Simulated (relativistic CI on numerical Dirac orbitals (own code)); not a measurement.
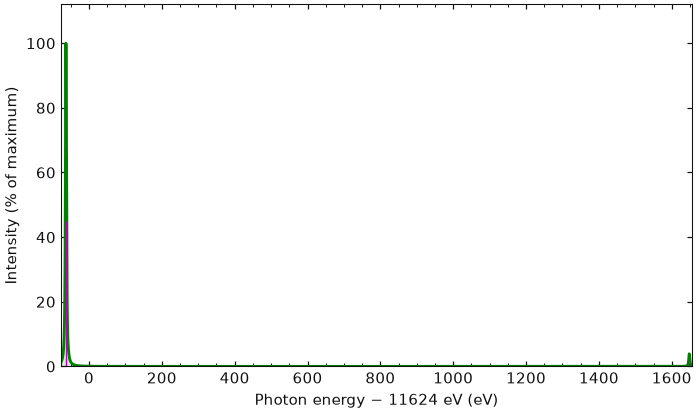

L₂,₃ X-ray absorption of Pt²⁺, [Xe] 4f¹⁴ 5d⁸, in a field of Td symmetry with 10Dq = −13,650 cm⁻¹. Sticks are the strongest transitions, on a scale of their own. Multiplet model: relativistic Dirac–Coulomb–Breit theory, one configuration a step, Slater integrals scaled by 0.7, 300 K, Voigt broadening (Lorentzian 3 eV, Gaussian 1 eV full widths), computed with a radial Dirac CI code.

What does the spectrum show?

The main maxima lie at 11560.7 eV (100), heights in % of the largest; the centroid is at 11623.8 eV. The lower edge holds 0.96 of the intensity (branching ratio, edges parted at 12418 eV), and the core spin-orbit splitting of the orbitals is 1750 eV. The ground state has S = 0.98.

Limits of the model: free-ion energies, so absolute edge positions are off by a few eV from solids.
